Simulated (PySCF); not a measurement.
**CCSD(T)/cc-pVTZ run of SiO2 (silicon dioxide molecule)**

Aim: the vertical ionisation energy of SiO2 (silicon dioxide molecule) at CCSD(T)/cc-pVTZ, from 2 runs. Input form: a Python script.

The results are computed with PySCF 2.14.0.

2 further runs of the same task are left out: 2 set aside as unsound or not needed.

### Step 1. The structure to begin with

The species is SiO2 (3 atoms), meant as a singlet with charge 0. SMILES: `O=[Si]=O`. The coordinates come from a PBE0-D4/def2-TZVP relaxation.

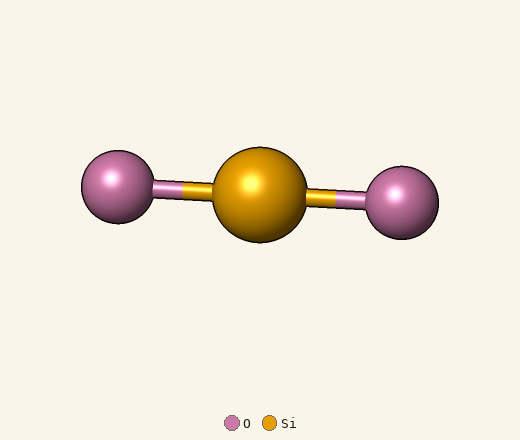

The structure, seen from a chosen angle (oxygen pink, silicon amber).

### Step 2. A single-point energy at CCSD(T)/cc-pVTZ

File geometry.xyz:

```xyz
3

O      0.697730     1.229600     0.518760
Si    -0.000010     0.000000     0.000000
O     -0.697730    -1.229610    -0.518760
```

File input.py:

```python
# O=[Si]=O
from pyscf import gto, scf, cc

mol = gto.Mole()
mol.atom = 'geometry.xyz'
mol.basis = 'cc-pvtz'
mol.verbose = 3
mol.charge = 0
mol.max_memory = 1860
mol.build()

myscf = scf.RHF(mol)
myscf.conv_tol = 1e-10
myscf.kernel()
if not myscf.converged:
    myscf = myscf.newton().run(myscf.mo_coeff, myscf.mo_occ)

mycc = cc.CCSD(myscf, frozen=7)
mycc.kernel()
e_t = mycc.ccsd_t()
etot = mycc.e_tot + e_t
print('E = %.10f Eh' % etot)
```

The run is started by

```console
$ OMP_NUM_THREADS=1 python input.py
```

The log of the run:

```text
converged SCF energy = -438.719109564369
E(CCSD) = -439.2939161991973  E_corr = -0.5748066348285549
CCSD(T) correction = -0.0290072750390092
E = -439.3229234742 Eh
```

It took 26 s on 1 thread of Arm Neoverse V2, shared host; peak memory 0.48 GiB.

### Step 3. The doublet cation at the same level

File input.py:

```python
from pyscf import gto, cc

mol = gto.M(
    atom=[
    ('O', (0.697730, 1.229600, 0.518760)),
    ('Si', (-0.000010, 0.000000, -0.000000)),
    ('O', (-0.697730, -1.229610, -0.518760)),
],
    charge=1,
    max_memory=1860,
    basis='cc-pvtz',
    spin=1,
    verbose=3,
)

calc0 = mol.UHF()
calc0.conv_tol = 1e-10
calc0.kernel()
if not calc0.converged:
    calc0 = calc0.newton().run(calc0.mo_coeff, calc0.mo_occ)

mycc = cc.CCSD(calc0, frozen=7)
mycc.kernel()
e_t = mycc.ccsd_t()
e_tot = mycc.e_tot + e_t
print(f'total energy: {e_tot:.8f} hartree')
```

The run is started by

```console
$ OMP_NUM_THREADS=1 python input.py
```

The log of the run:

```text
converged SCF energy = -438.303659524479  <S^2> = 1.0873287  2S+1 = 2.3128586
E(UCCSD) = -438.8344783646004  E_corr = -0.5308188401214139
UCCSD(T) correction = -0.0273197171856317
total energy: -438.86179808 hartree
```

Run time: 1.8 min. Hardware: 1 thread of Arm Neoverse V2, shared host; peak memory 2.6 GiB.

### Step 4. Outcome

Level: CCSD(T)/cc-pVTZ, 7 core orbitals frozen.

| quantity | value |
| --- | --- |
| singlet SiO2: total energy | -439.32292 Eh |
| singlet SiO2: dipole moment (Hartree–Fock density) | 0.00 D |
| singlet SiO2: HOMO energy (Hartree–Fock orbitals) | -13.79 eV |
| singlet SiO2: LUMO energy (Hartree–Fock orbitals) | 0.20 eV |
| singlet SiO2: HOMO–LUMO gap (Hartree–Fock orbitals) | 14.00 eV |
| singlet SiO2: correlation energy (7 core orbitals frozen) | -603.8 mEh |
| singlet SiO2: (T) correction | -29.01 mEh |
| singlet SiO2: T1 diagnostic | 0.024 |
| doublet cation: total energy | -438.86180 Eh |
| doublet cation: HOMO energy (Hartree–Fock orbitals) (highest over α and β) | -18.49 eV |
| doublet cation: LUMO energy (Hartree–Fock orbitals) (lowest over α and β) | -9.18 eV |
| doublet cation: correlation energy (7 core orbitals frozen) | -558.1 mEh |
| doublet cation: (T) correction | -27.32 mEh |
| doublet cation: ⟨S²⟩ of the reference determinant | 1.087 |
| doublet cation: T1 diagnostic | 0.058 |
| vertical ionisation energy (to the doublet cation) | 12.548 eV |

In words: Removing an electron at fixed nuclei costs 12.55 eV (1211 kJ/mol). The T1 diagnostic (singlet SiO2) of 0.024 is above the customary mark for such species, so a single reference may not serve. The triples (singlet SiO2) make up 4.8 % of the correlation energy. ⟨S²⟩ (doublet cation) is 1.09 where a pure doublet has 0.75: the reference is spin-contaminated. The T1 diagnostic (doublet cation) of 0.058 is above the customary mark for such species, so a single reference may not serve. Mulliken charges (doublet cation) of the mean-field density run from -0.04 on O1 to +1.09 on Si2.
